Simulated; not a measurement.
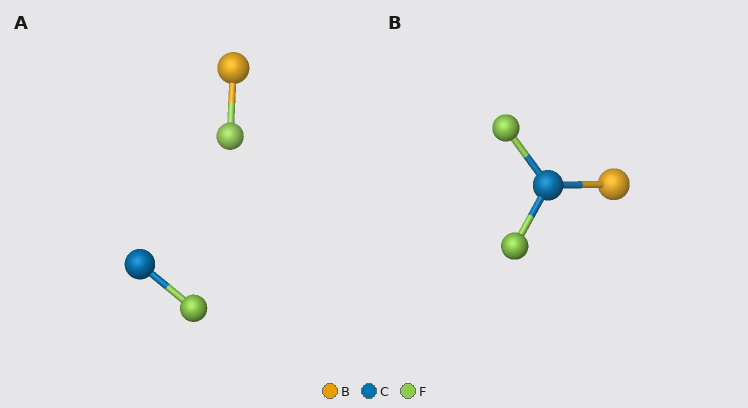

2 stationary structures of one formula. Charge 0, doublet. Geometries: PBE-D4/def2-SVP. Electronic energies: PBE-D4/def2-SVP, without zero-point energy. No frequency run is at hand to confirm each as a minimum.

Rank them by energy, lowest first.

B is lowest; A lies 0.708 eV above it (Cs).

Run times: of two timed runs behind this (inputs of 4 atoms), the shorter took 20 s of wall time and the longer 57 s, on 2 threads of Arm Neoverse V2. The hosts were shared, and the program was a development build.
